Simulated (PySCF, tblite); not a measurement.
# C₃H₁₃B₂O₃P: geometry, infrared bands and NMR shifts

Aim: predict the infrared bands and NMR shifts of C₃H₁₃B₂O₃P (`CCO[B@-](C)([PH3+])B(O)O`).

Programs: tblite 0.8.0 and PySCF 2.14.0, with density-fitted response routines of our own. Each step states its level of theory. These are calculated values for one molecule in the gas phase, unless marked as measured. Atoms are numbered from 0 throughout.

### 1 The molecule as given

22 atoms, charge 0, multiplicity 1; geometry from: force field or distance geometry start.

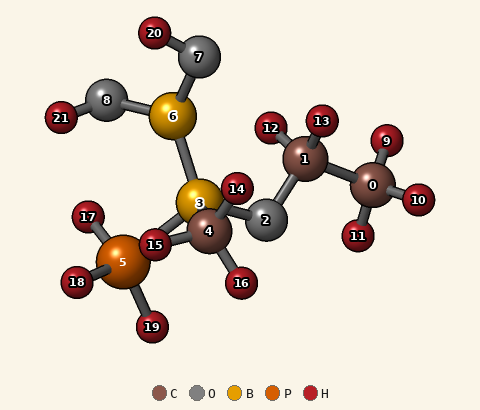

The starting geometry (carbon brown, oxygen grey, boron amber, phosphorus orange, hydrogen red), atoms numbered.

### 2 Relaxing the molecule with GFN2-xTB

What the job is given:

```
{"job": {"kind": "relax", "xc": "GFN2-xTB", "basis": "xTB"}, "charge": 0, "multiplicity": 1}
C      3.178300    -0.008300    -0.104500
C      1.710900     0.466700    -0.030400
O      0.901500    -0.637200     0.088900
B     -0.541000    -0.318800     0.165900
C     -1.133800    -0.702500     1.620500
P     -1.385900    -1.517100    -1.040100
B     -0.930700     1.206300    -0.300400
O     -0.943900     2.364200     0.591800
O     -1.584700     1.366200    -1.601200
H      3.747100     0.747600    -0.672700
H      3.576600    -0.179100     0.902500
H      3.234700    -0.980000    -0.650700
H      1.521200     0.933800    -1.012500
H      1.578700     1.230900     0.753100
H     -1.003000     0.140700     2.335400
H     -2.217500    -0.958300     1.578900
H     -0.599900    -1.611700     1.954000
H     -1.474300    -0.813500    -2.254300
H     -2.633500    -1.842200    -0.487500
H     -0.616400    -2.708900    -1.212500
H     -1.868000     2.789700     0.539700
H     -2.526800     1.050900    -1.565400
```

On the command line:

```
OMP_NUM_THREADS=1 python probes_run.py task.json out
```

The driver reads the jobs from task.json and runs them one after another.

Standard output:

```text
step      E/eV     max force
  0    -822.55499    3.087
  1    -822.99332    1.555
  2    -823.18990    1.303
  3    -823.30178    1.137
  4    -823.60959    1.064
  5    -823.67460    0.796
  6    -823.81099    0.827
  7    -823.87633    0.661
  8    -823.93537    0.672
  9    -823.98227    0.482
 10    -824.01556    0.437
 11    -824.04495    0.457
 12    -824.06564    0.344
 13    -824.08917    0.330
 14    -824.11227    0.559
 15    -824.15514    0.891
 16    -824.20458    1.274
 17    -824.28940    1.365
 18    -824.41564    1.002
 19    -824.51816    1.593
 20    -824.44380    3.713
 21    -824.66908    1.689
 22    -824.72841    0.561
 23    -824.79431    0.462
 24    -824.86364    0.691
 25    -824.91948    0.628
 26    -824.96407    0.430
 27    -824.98814    0.306
 28    -825.01030    0.294
 29    -825.02329    0.365
 30    -825.04017    0.288
 31    -825.05413    0.281
 32    -825.06607    0.243
 33    -825.07721    0.285
 34    -825.08771    0.346
 35    -825.09842    0.342
 36    -825.10866    0.315
 37    -825.11689    0.287
 38    -825.12275    0.185
 39    -825.12736    0.182
 40    -825.13203    0.189
 41    -825.13640    0.230
 42    -825.13941    0.151
 43    -825.14141    0.102
 44    -825.14343    0.113
 45    -825.14562    0.167
 46    -825.14764    0.146
 47    -825.14937    0.086
 48    -825.15125    0.117
 49    -825.15392    0.216
 50    -825.15768    0.300
 51    -825.16215    0.286
 52    -825.16658    0.153
 53    -825.17129    0.183
 54    -825.17768    0.292
 55    -825.18723    0.422
 56    -825.19969    0.410
 57    -825.21020    0.244
 58    -825.21426    0.354
 59    -825.22060    0.246
 60    -825.22635    0.120
 61    -825.23065    0.096
 62    -825.23976    0.161
 63    -825.24284    0.177
 64    -825.24695    0.125
 65    -825.24974    0.091
 66    -825.25195    0.091
 67    -825.25370    0.091
 68    -825.25584    0.087
 69    -825.25817    0.084
 70    -825.26014    0.107
 71    -825.26156    0.111
 72    -825.26285    0.091
 73    -825.26442    0.089
 74    -825.26580    0.077
 75    -825.26666    0.058
 76    -825.26722    0.052
 77    -825.26789    0.056
 78    -825.26882    0.078
 79    -825.26994    0.081
 80    -825.27113    0.093
 81    -825.27233    0.090
 82    -825.27348    0.078
 83    -825.27447    0.067
 84    -825.27531    0.065
 85    -825.27609    0.059
 86    -825.27688    0.067
 87    -825.27769    0.057
 88    -825.27855    0.066
 89    -825.27949    0.073
 90    -825.28046    0.069
 91    -825.28140    0.077
 92    -825.28237    0.095
 93    -825.28350    0.104
 94    -825.28493    0.103
 95    -825.28658    0.097
 96    -825.28825    0.086
 97    -825.28994    0.092
 98    -825.29172    0.095
 99    -825.29313    0.203
100    -825.29440    0.125
101    -825.29562    0.064
102    -825.29633    0.046
103    -825.29688    0.048
104    -825.29765    0.070
105    -825.29837    0.067
106    -825.29910    0.056
107    -825.29980    0.054
108    -825.30064    0.059
109    -825.30166    0.060
110    -825.30272    0.061
111    -825.30360    0.060
112    -825.30432    0.070
113    -825.30512    0.077
114    -825.30607    0.080
115    -825.30671    0.087
116    -825.30729    0.062
117    -825.30773    0.054
118    -825.30835    0.056
119    -825.30886    0.065
120    -825.30976    0.087
121    -825.31049    0.068
122    -825.31102    0.054
123    -825.31137    0.040
124    -825.31162    0.063
125    -825.31208    0.060
126    -825.31271    0.073
127    -825.31321    0.049
128    -825.31365    0.043
129    -825.31417    0.053
130    -825.31475    0.043
131    -825.31524    0.054
132    -825.31565    0.041
133    -825.31594    0.046
134    -825.31633    0.036
135    -825.31672    0.036
136    -825.31727    0.049
137    -825.31782    0.064
138    -825.31870    0.068
139    -825.31959    0.056
140    -825.32038    0.054
141    -825.32093    0.091
142    -825.32158    0.086
143    -825.32241    0.063
144    -825.32392    0.058
145    -825.32453    0.058
146    -825.32560    0.068
147    -825.32651    0.056
148    -825.32754    0.053
149    -825.32819    0.056
150    -825.32831    0.149
151    -825.32950    0.058
152    -825.33027    0.054
153    -825.33139    0.059
154    -825.33219    0.067
155    -825.33332    0.067
156    -825.33459    0.079
157    -825.33615    0.082
158    -825.33767    0.107
159    -825.33555    0.278
160    -825.33952    0.069
161    -825.34011    0.041
162    -825.34072    0.040
163    -825.34115    0.059
164    -825.34154    0.056
165    -825.34219    0.042
166    -825.34288    0.045
167    -825.34380    0.055
168    -825.34498    0.063
169    -825.34658    0.078
170    -825.34863    0.095
171    -825.34932    0.291
172    -825.35294    0.110
173    -825.35500    0.098
174    -825.35944    0.116
175    -825.36135    0.086
176    -825.36448    0.086
177    -825.36616    0.145
178    -825.36771    0.114
179    -825.36941    0.082
180    -825.37054    0.052
181    -825.37192    0.055
182    -825.37269    0.068
183    -825.37361    0.083
184    -825.37444    0.081
185    -825.37565    0.068
186    -825.37719    0.085
187    -825.37909    0.095
188    -825.38129    0.112
189    -825.38419    0.129
190    -825.38850    0.121
191    -825.39429    0.120
192    -825.39969    0.123
193    -825.39967    0.255
194    -825.40262    0.107
195    -825.40381    0.047
196    -825.40425    0.043
197    -825.40495    0.031
198    -825.40513    0.025
199    -825.40533    0.032
200    -825.40547    0.036
201    -825.40565    0.030
202    -825.40582    0.030
203    -825.40601    0.034
204    -825.40624    0.041
205    -825.40655    0.047
206    -825.40697    0.054
207    -825.40753    0.060
208    -825.40823    0.067
209    -825.40903    0.068
210    -825.40983    0.066
211    -825.41048    0.055
212    -825.41084    0.030
213    -825.41101    0.026
214    -825.41113    0.024
215    -825.41126    0.024
216    -825.41140    0.020
217    -825.41154    0.021
218    -825.41168    0.023
219    -825.41181    0.020
220    -825.41196    0.022
221    -825.41211    0.024
222    -825.41229    0.031
223    -825.41250    0.041
224    -825.41271    0.039
225    -825.41289    0.035
226    -825.41305    0.025
227    -825.41320    0.019
228    -825.41332    0.020
229    -825.41341    0.017
230    -825.41349    0.022
231    -825.41356    0.025
232    -825.41364    0.023
233    -825.41371    0.020
234    -825.41378    0.016
235    -825.41383    0.017
236    -825.41389    0.018
237    -825.41397    0.019
238    -825.41409    0.021
239    -825.41424    0.026
240    -825.41444    0.030
241    -825.41468    0.032
242    -825.41498    0.042
243    -825.41531    0.047
244    -825.41564    0.037
245    -825.41591    0.033
246    -825.41606    0.024
247    -825.41615    0.028
248    -825.41622    0.029
249    -825.41628    0.015
250    -825.41633    0.009
```

Along the way: (not every step is listed)

```
step  energy from step 0 (eV)  largest force (eV/Å)
   0                   0.0000                3.0873
   1                  -0.4383                1.5551
   2                  -0.6349                1.3027
   3                  -0.7468                1.1365
   4                  -1.0546                1.0638
   5                  -1.1196                0.7960
   6                  -1.2560                0.8275
   7                  -1.3213                0.6613
   8                  -1.3804                0.6717
  31                  -2.4991                0.2814
  54                  -2.6227                0.2920
  77                  -2.7129                0.0562
 100                  -2.7394                0.1245
 123                  -2.7564                0.0400
 146                  -2.7706                0.0679
 169                  -2.7916                0.0782
 192                  -2.8447                0.1227
 215                  -2.8563                0.0244
 238                  -2.8591                0.0209
 245                  -2.8609                0.0332
 246                  -2.8611                0.0242
 247                  -2.8612                0.0279
 248                  -2.8612                0.0291
 249                  -2.8613                0.0152
 250                  -2.8613                0.0088
```

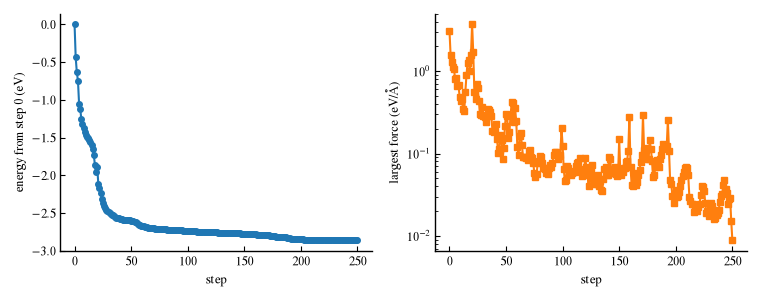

Energy and largest force along the relaxation.

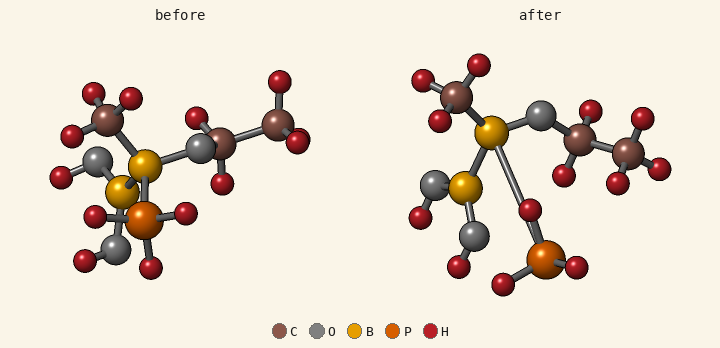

The geometry before (left) and after (right).

Distances of close pairs at the start and the end, largest changes first:

```csv
bond,before (Å),after (Å),change (Å)
B3–P5,1.898,3.799,+1.901
O2–B3,1.479,1.334,-0.145
B6–O7,1.462,1.356,-0.106
B6–O8,1.465,1.371,-0.094
B3–B6,1.642,1.710,+0.068
O7–H20,1.019,0.962,-0.057
C1–O2,1.374,1.409,+0.035
O8–H21,0.994,0.962,-0.032
```

The end geometry stands in the next job.

### 3 Harmonic vibrations with GFN2-xTB

What the job is given:

```
{"job": {"kind": "ir", "xc": "GFN2-xTB", "basis": "xTB"}, "charge": 0, "multiplicity": 1}
C      2.608460    -0.434836    -0.537852
C      1.847528     0.670004     0.185813
O      0.972886     0.113354     1.139993
B     -0.347484     0.296516     1.186121
C     -1.081514    -0.471341     2.380110
P     -0.627568    -1.333616    -2.234151
B     -1.252122     1.236730     0.081285
O     -1.627191     2.507136     0.371280
O     -1.635270     0.667119    -1.105661
H      3.341280    -0.001316    -1.212803
H      3.117998    -1.068892     0.183288
H      1.914170    -1.045139    -1.114356
H      1.286934     1.278543    -0.535986
H      2.549518     1.317946     0.725710
H     -1.553038     0.238912     3.055424
H     -1.874856    -1.114687     2.005807
H     -0.396089    -1.082812     2.959999
H     -1.977163    -1.587585    -2.406336
H     -0.656824    -1.710896    -0.902265
H     -0.299444    -2.632147    -2.640000
H     -2.167363     2.967958    -0.277487
H     -2.153259     1.208434    -1.709567
```

Standard output:

```text
mode    cm-1     km/mol
  1       2.5      1.02
  2      45.4      1.20
  3      49.3      0.10
  4      80.0      1.45
  5      95.5      2.21
  6     102.3      2.29
  7     130.8      5.76
  8     148.2      3.46
  9     158.0      7.35
 10     168.8      7.13
 11     190.8      1.72
 12     234.5      2.00
 13     332.0      2.23
 14     340.7      2.77
 15     369.6      6.71
 16     394.0     13.80
 17     438.9     17.65
 18     487.7     16.71
 19     537.6     19.38
 20     572.2      1.17
 21     579.1     24.47
 22     632.4    312.30
 23     816.8      3.74
 24     839.6      5.72
 25     849.3     96.62
 26     938.1     29.76
 27     939.6    145.12
 28     979.3     65.88
 29    1036.6     69.10
 30    1074.3      2.83
 31    1104.5     20.33
 32    1147.1     18.65
 33    1152.5    325.53
 34    1154.4    136.58
 35    1171.8     20.08
 36    1180.6     10.86
 37    1225.6    189.75
 38    1251.0     11.66
 39    1319.3    177.61
 40    1344.3    101.43
 41    1375.1     12.93
 42    1396.6      2.34
 43    1468.3      0.29
 44    1474.1      1.28
 45    1484.6      2.00
 46    1492.4      3.37
 47    1497.5      0.20
 48    2241.6    147.23
 49    2362.7    174.16
 50    2409.0    172.95
 51    2889.4     53.87
 52    2910.6     43.58
 53    3013.3     35.47
 54    3022.6     42.73
 55    3034.2     21.39
 56    3045.6     18.66
 57    3047.1     14.40
 58    3048.1     50.73
 59    3510.9      7.22
 60    3523.8     10.43
```

Which atoms move in the most intense modes:

| cm⁻¹ | km/mol | atoms |
| --- | --- | --- |
| 632 | 312.3 | H20 35 %, B6 25 %, H21 19 %, O7 11 % |
| 940 | 145.1 | H20 52 %, H21 26 % |
| 1152 | 325.5 | B6 36 % |
| 1226 | 189.8 | B6 52 %, O7 14 % |
| 1319 | 177.6 | H12 32 %, B3 22 %, O2 17 %, C1 15 % |
| 2242 | 147.2 | H19 81 % |
| 2363 | 174.2 | H17 42 %, H18 38 %, H19 17 % |
| 2409 | 172.9 | H18 51 %, H17 46 % |

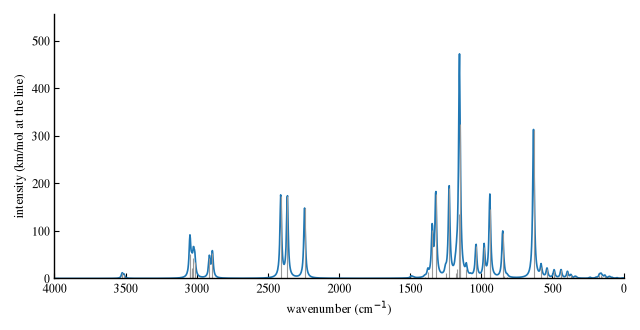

The infrared spectrum from these modes, unscaled. Lines are broadened to a width of 14 cm⁻¹ (Lorentzian).

The optimised geometry no longer has the bonds of the starting formula, so what follows describes that rearranged structure.

### 4 NMR shieldings: PBE0/pcSseg-1

Settings changed since step 3:

```diff
@@ -1,2 +1,2 @@
-{"job": {"kind": "ir", "xc": "GFN2-xTB", "basis": "xTB"}, "charge": 0, "multiplicity": 1}
+{"job": {"kind": "nmr", "xc": "PBE0", "basis": "pcSseg-1"}, "charge": 0, "multiplicity": 1}
 C      2.608460    -0.434836    -0.537852
```

Level: GIAO PBE0/pcSseg-1 NMR shielding, non-relativistic, gas phase.

Standard output:

```text
coarse grid: 18376 points
cycle   1  E = -738.0592573088  dE =  8.925e-01  |g| = 1.029e+00  |ddm| = 3.944e+00
cycle   2  E = -737.8743557496  dE =  1.849e-01  |g| = 1.454e+00  |ddm| = 1.884e+00
cycle   3  E = -738.2551237650  dE = -3.808e-01  |g| = 1.543e-01  |ddm| = 1.181e+00
cycle   4  E = -738.2593592572  dE = -4.235e-03  |g| = 5.634e-02  |ddm| = 1.493e-01
cycle   5  E = -738.2599054487  dE = -5.462e-04  |g| = 1.642e-02  |ddm| = 4.749e-02
cycle   6  E = -738.2599554873  dE = -5.004e-05  |g| = 3.556e-03  |ddm| = 1.492e-02
cycle   7  E = -738.2599580622  dE = -2.575e-06  |g| = 7.596e-04  |ddm| = 3.309e-03
final grid: 171432 points
cycle   8  E = -738.3386934069  dE = -5.090e-05  |g| = 1.237e-02  |ddm| = 3.071e-02
cycle   9  E = -738.3386642416  dE =  2.917e-05  |g| = 1.791e-02  |ddm| = 1.855e-02
cycle  10  E = -738.3387236228  dE = -5.938e-05  |g| = 1.884e-03  |ddm| = 1.137e-02
cycle  11  E = -738.3387243689  dE = -7.461e-07  |g| = 2.461e-04  |ddm| = 1.842e-03
cycle  12  E = -738.3387243772  dE = -8.297e-09  |g| = 1.332e-04  |ddm| = 2.699e-04
cycle  13  E = -738.3387243803  dE = -3.114e-09  |g| = 2.486e-05  |ddm| = 1.010e-04
cycle  14  E = -738.3387243804  dE = -1.185e-10  |g| = 6.488e-06  |ddm| = 2.600e-05
converged SCF energy = -738.3387243804

GIAO shielding tensors (ppm)
atom      isotropic    diamagn.    paramagn.     s11        s22        s33       span
  0 C      165.786     248.618     -82.831    150.639    164.520    182.200     31.561
  1 C      113.226     245.491    -132.264     80.772     95.127    163.781     83.009
  2 O      100.459     396.215    -295.756    -93.311     87.372    307.316    400.627
  3 B       46.957     192.916    -145.959     -2.846     45.325     98.393    101.239
  4 C      174.835     253.717     -78.882    154.607    174.316    195.583     40.975
  5 P      597.118     967.301    -370.184    547.129    612.556    631.668     84.539
  6 B       73.011     202.821    -129.811     46.375     66.425    106.232     59.857
  7 O      197.280     384.941    -187.660     99.466    242.043    250.332    150.867
  8 O      167.662     394.606    -226.944     80.751    195.077    227.158    146.407
  9 H       30.736      28.318       2.418     27.257     27.445     37.504     10.247
 10 H       30.053      29.258       0.794     26.661     27.851     35.645      8.984
 11 H       29.989      31.811      -1.823     24.370     28.915     36.680     12.309
 12 H       27.517      32.480      -4.963     25.037     28.229     29.284      4.248
 13 H       27.124      29.059      -1.935     22.784     26.830     31.757      8.973
 14 H       31.278      29.570       1.708     27.669     29.295     36.870      9.201
 15 H       31.264      31.661      -0.397     28.112     30.058     35.622      7.511
 16 H       31.178      31.502      -0.324     27.436     29.561     36.538      9.102
 17 H       30.095      31.302      -1.207     24.805     28.532     36.948     12.143
 18 H       30.310      33.081      -2.771     26.448     28.204     36.279      9.831
 19 H       30.289      30.275       0.014     24.788     26.570     39.508     14.720
 20 H       28.178      31.201      -3.024     23.316     23.885     37.331     14.015
 21 H       28.647      34.374      -5.727     24.417     25.655     35.870     11.453
```

It took 49 s on 1 thread of Arm Neoverse V2, shared host; peak memory 1.1 GiB.

The references, computed at this level on geometries of the same kind, shield at (ppm): ¹H TMS 31.72, ¹³C TMS 186.9, ¹⁷O H2O 336.1, ³¹P H3PO4 318.4, ¹¹B BF3·OEt2 100.1. Their shielding less the atom's gives the shift. The references are single molecules in the gas phase, so shifts against H2O, NH3, PH3, H3PO4 or CFCl3 are not on the usual liquid scales and can be off by tens of ppm. Each atom is listed at this fixed geometry, with no averaging over motion; a spectrum would average atoms that exchange fast.

```
atoms  σ (ppm)  δ (ppm)
   C1    113.2     73.7
   C0    165.8     21.1
   C4    174.8     12.1
  H13    27.12     4.59
  H12    27.52     4.20
  H20    28.18     3.54
  H21    28.65     3.07
  H11    29.99     1.73
  H10    30.05     1.66
  H17    30.10     1.62
  H19    30.29     1.43
  H18    30.31     1.41
   H9    30.74     0.98
  H16    31.18     0.54
  H15    31.26     0.45
  H14    31.28     0.44
   O2    100.5    235.6
   O8    167.7    168.4
   O7    197.3    138.8
   B3     47.0     53.1
   B6     73.0     27.1
   P5    597.1   -278.7
```

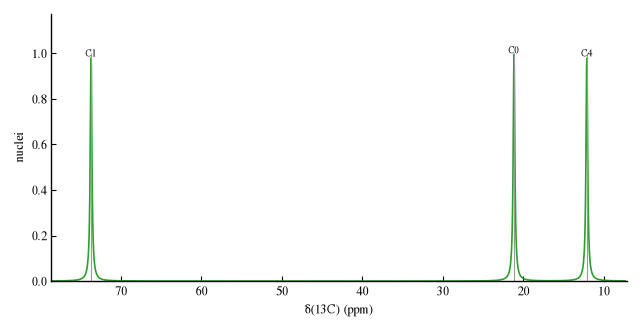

¹³C lines at the computed shifts, without couplings. Lines are broadened to a width of 0.25 ppm (Lorentzian).

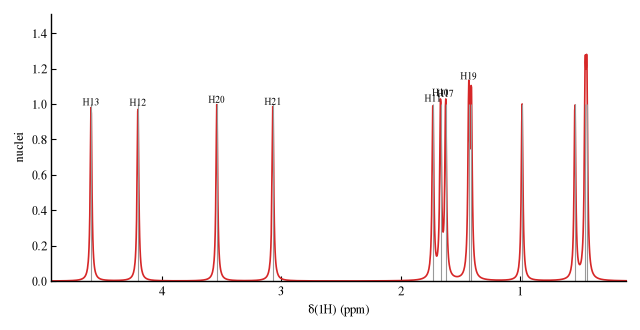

¹H lines at the computed shifts, without couplings. Lines are broadened to a width of 0.02 ppm (Lorentzian).

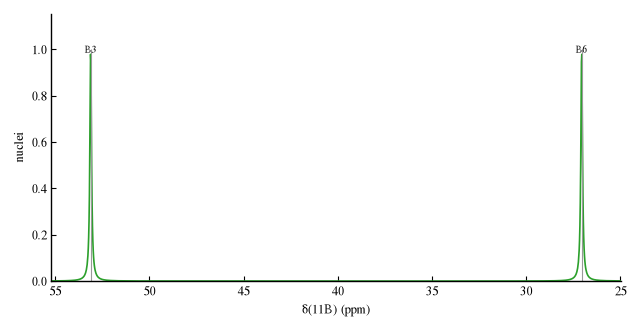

¹¹B lines at the computed shifts, without couplings. Lines are broadened to a width of 0.10 ppm (Lorentzian).

Charges from the same density, by scheme (e):

```csv
atoms,Mulliken,IAO,Hirshfeld,ESP fit
C0,-0.30,-0.42,-0.12,-0.47
C1,0.01,-0.04,0.02,0.32
O2,-0.46,-0.34,-0.15,-0.48
B3,0.42,0.26,0.15,0.56
C4,-0.52,-0.57,-0.21,-0.61
P5,-0.11,0.05,0.02,-0.31
B6,0.34,0.36,0.18,0.44
O7,-0.41,-0.53,-0.26,-0.72
O8,-0.46,-0.53,-0.22,-0.64
```

ESP fit charges:

C0 -0.47; C1 0.32; O2 -0.48; B3 0.56; C4 -0.61; P5 -0.31; B6 0.44; O7 -0.72; O8 -0.64; H9 0.11; H10 0.14; H11 0.16; H12 -0.03; H13 0.03; H14 0.13; H15 0.12; H16 0.13; H17 0.10; H18 0.08; H19 0.05; H20 0.44; H21 0.43

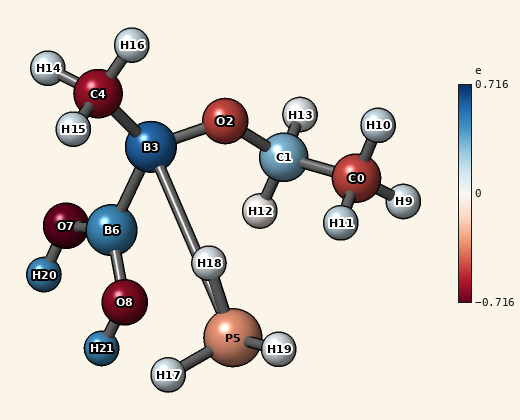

ESP fit charges, as colours on the atoms.

Mayer bond orders: C0–C1 1.07, C1–O2 0.87, O2–B3 1.26, B3–C4 1.03, B3–P5 0.01, B3–B6 0.90, B6–O7 1.25, B6–O8 1.12.

### 5 Outcome

```
                                   quantity                                                                             value
  strongest single infrared mode (GFN2-xTB)                                                             1152 cm⁻¹, 326 km/mol
               zero-point energy (GFN2-xTB)                                                                    105.6 kcal/mol
     ¹³C shifts against TMS (PBE0/pcSseg-1)                                                              73.7, 21.1, 12.1 ppm
      ¹H shifts against TMS (PBE0/pcSseg-1)  4.59, 4.20, 3.54, 3.07, 1.73, 1.66, 1.62, 1.43, 1.41, 0.98, 0.54, 0.45, 0.44 ppm
     ¹⁷O shifts against H2O (PBE0/pcSseg-1)                                                           235.6, 168.4, 138.8 ppm
¹¹B shifts against BF3·OEt2 (PBE0/pcSseg-1)                                                                    53.1, 27.1 ppm
   ³¹P shifts against H3PO4 (PBE0/pcSseg-1)                                                                        -278.7 ppm
```

What this shows: Over 250 steps the energy fell by 2.861 eV; of the close pairs, B3–P5 changed most, 1.898 to 3.799 Å. No mode is imaginary among the 60: a minimum at this level. GFN2-xTB is a fitted tight-binding method: band positions and strengths are rough. Its intensities can rank the bands wrongly. The structure rearranged or came apart on optimisation; the results belong to the end geometry, not to the formula as drawn. Shifts at one fixed geometry are not the observed spectrum, which averages over the motion. At PBE0/pcSseg-1: Shielding is most anisotropic at O2 (span 401 ppm, paramagnetic term -296 ppm).
